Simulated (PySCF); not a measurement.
Input file:

```
{"job": {"kind": "uv", "xc": "CAM-B3LYP", "basis": "def2-SVPD", "nstates": 8, "ntriplets": 3}, "charge": 0, "multiplicity": 1}
C      2.574634     0.728230    -0.256940
Si     2.053583    -1.093194    -0.248937
C      0.666271    -1.300920     1.087145
F      0.267001    -2.641212     1.083304
C     -0.466205    -0.447440     0.825066
C     -1.417216     0.248418     0.568872
Si    -2.895497     1.298174     0.190339
O     -4.202530     0.775282     1.004703
H      1.731891     1.378599    -0.476171
H      2.985850     1.035974     0.700695
H      3.334935     0.904909    -1.010791
H      3.148892    -1.982260     0.153997
H      1.484913    -1.506892    -1.533096
H      1.041340    -1.115486     2.101974
H     -2.726454     2.648204     0.710310
H     -3.117609     1.220543    -1.257491
H     -4.470796    -0.138898     0.996572
```

Run with:

```sh
OMP_NUM_THREADS=1 python probes_run.py task.json out
```

Geometry: GFN2-xTB.

Theory: CAM-B3LYP/def2-SVPD, SCF density, gas phase in PySCF 2.14.0.

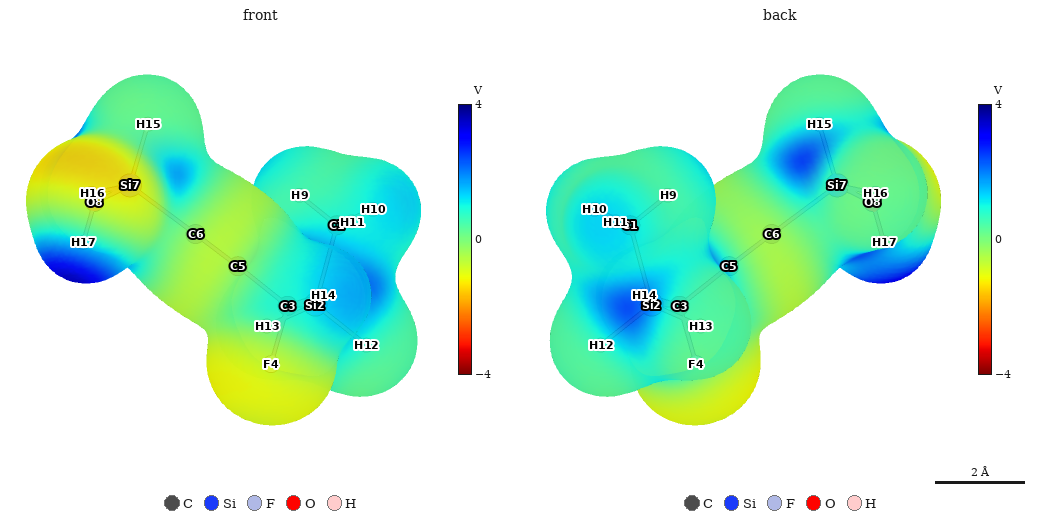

C4H9FOSi2 (SMILES C[SiH2][C@H](F)C#C[SiH2]O). The molecular electrostatic potential painted on the density surface at 0.004 e/bohr³, seen from the front and from behind; the colour scale runs from red (negative) to blue (positive).

Q: Where is the surface potential most negative and most positive?

A: The most negative region (about −1.5 V, or −35 kcal/mol for a unit charge) lies over O8, the most positive (about +3.3 V, or +76 kcal/mol for a unit charge) over H17. O8 is a likely acceptor of a hydrogen bond.

Q: How polar is the molecule by this calculation?

A: Its dipole moment is 1.91 D.

The TDDFT CAM-B3LYP/def2-SVPD run behind this (17 atoms in its input) took 87 s of wall time on one thread of Arm Neoverse V2, with a peak memory of 1.2 GiB. The host was shared with other jobs, which can slow a run.
